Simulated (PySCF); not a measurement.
**C₄H₇N: density, localisation and related maps**

Input

```
{"job": {"kind": "nmr", "xc": "PBE0", "basis": "pcSseg-2"}, "charge": 0, "multiplicity": 1}
C     -0.442947     1.288454     0.304785
N      0.766441     1.353342    -0.056145
C      1.248785     0.009565    -0.352960
C      0.054380    -0.958386    -0.213683
C     -1.068711    -0.075406     0.348511
H     -0.984030     2.192166     0.581999
H      1.683053     0.004693    -1.356153
H      2.064845    -0.223174     0.338033
H      0.282767    -1.797171     0.443873
H     -0.225134    -1.375219    -1.182127
H     -1.346247    -0.332181     1.376485
H     -1.990542    -0.113018    -0.238540
```

Launched as:

```sh
OMP_NUM_THREADS=1 python probes_run.py task.json out
```

Geometry: PBE0-D3(BJ)/def2-TZVP.

Theory: PBE0/pcSseg-2, SCF density, gas phase, non-relativistic in PySCF.

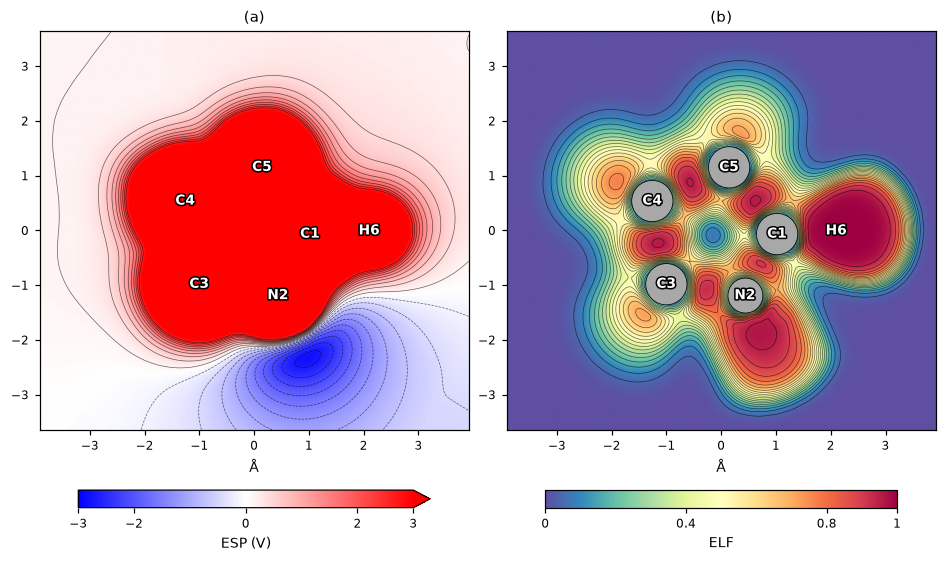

Figure 1. (a) molecular electrostatic potential; (b) ELF on the plane of atoms N2, C1 and H6. Grey discs cover the atomic cores in the ELF map.

**Describe what can be read from this map.**

The plane passes through C, N and H nuclei. C–N (1.26 Å): the ELF peaks at about 0.90 between the atoms: a short, multiple covalent bond. C–C (1.50 Å): the ELF peaks at about 0.95 between the atoms: a shared electron pair. C–H (1.09 Å): the ELF climbs to about 1 towards the hydrogen, as it does in any bond to H; a covalent bond by its length. C–N (1.46 Å): the ELF peaks at about 0.95 between the atoms (localised, covalent bonding). C–C (1.54 Å): the ELF peaks at about 0.95 between the atoms (a covalent bond). The ELF also peaks beside N2, away from the bonds: lone-pair regions. In this plane, outside the dense part of the molecule, the potential is most negative (−2.8 V) near N2.

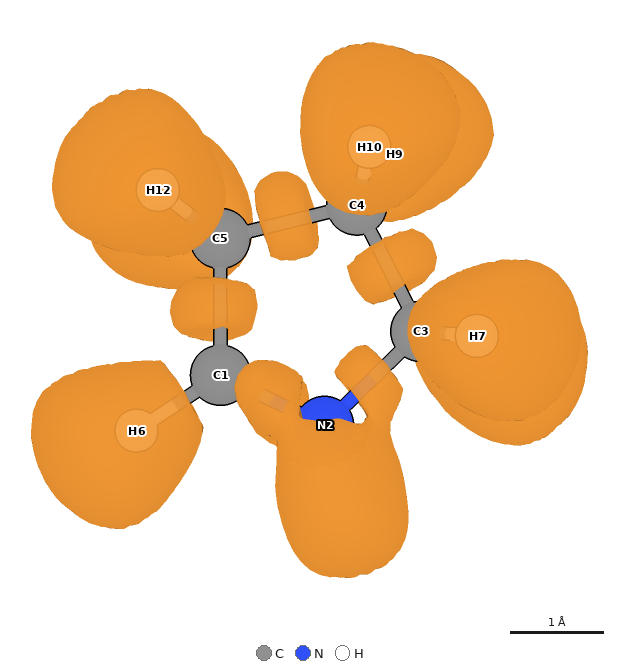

Figure 2. Isosurface of the electron localisation function at 0.75 (orange), seen across its widest extent. Only the valence region is drawn (cores and ρ < 0.01 e/Å³ removed).

**Identify the bonds, lone pairs and shells in this picture.**

The ELF exceeds this value in three regions between bonded C–C atoms (shared pairs), seven regions around hydrogen nuclei and one region on N in which the atom's valence shell and bonds are merged.

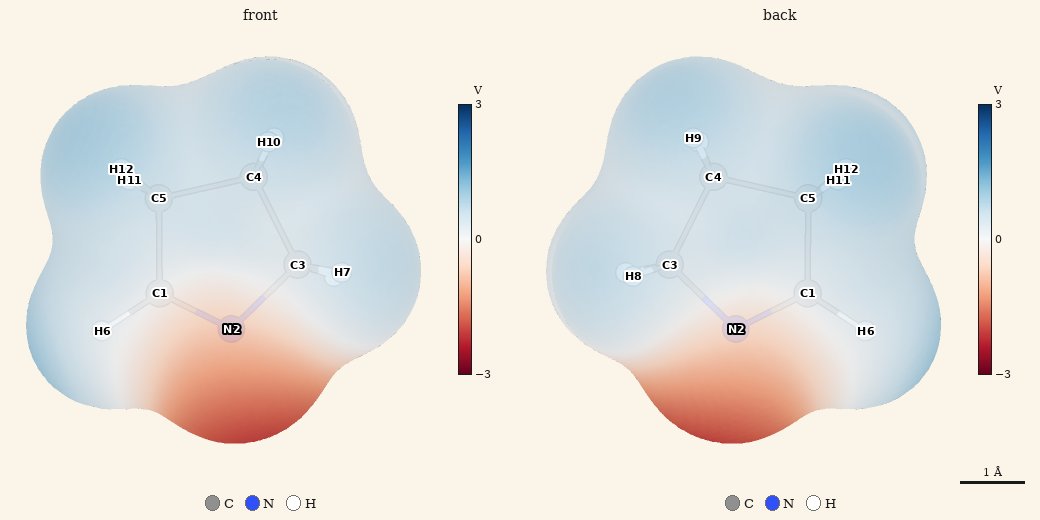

Figure 3. The molecular electrostatic potential painted on the density surface at 0.002 e/bohr³, seen from the front and from behind; red is negative and blue positive.

**Which sites attract a positive test charge, and which a negative one?**

A positive charge is drawn to the negative regions and a negative charge to the positive ones. The most negative region (about −2.0 V) lies over N2, the most positive (about +1.0 V) over H6, H11 and H12. N2 is a likely acceptor of a hydrogen bond.

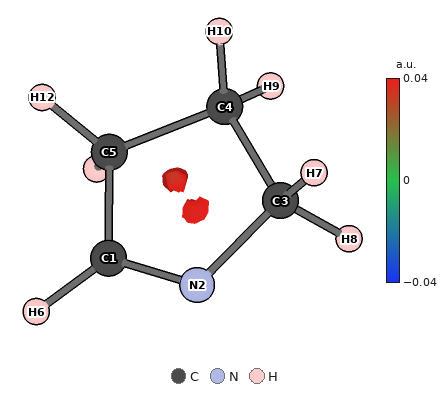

Figure 4. Non-covalent interaction (NCI) plot: the surface where the reduced density gradient is 0.5, for densities under 0.05 a.u., coloured by sign(λ₂)ρ; seen at a tilt.

**Identify the weak interactions.**

Inside the ring or cage of C1, N2, C3, C4 and C5: steric crowding (red) (×2).

The PBE0/pcSseg-2 NMR shielding run behind this (12 atoms in its input) took 37 s of wall time on one thread of Arm Neoverse V1, with a peak memory of 0.99 GiB. The host was shared with other jobs, which can slow a run.
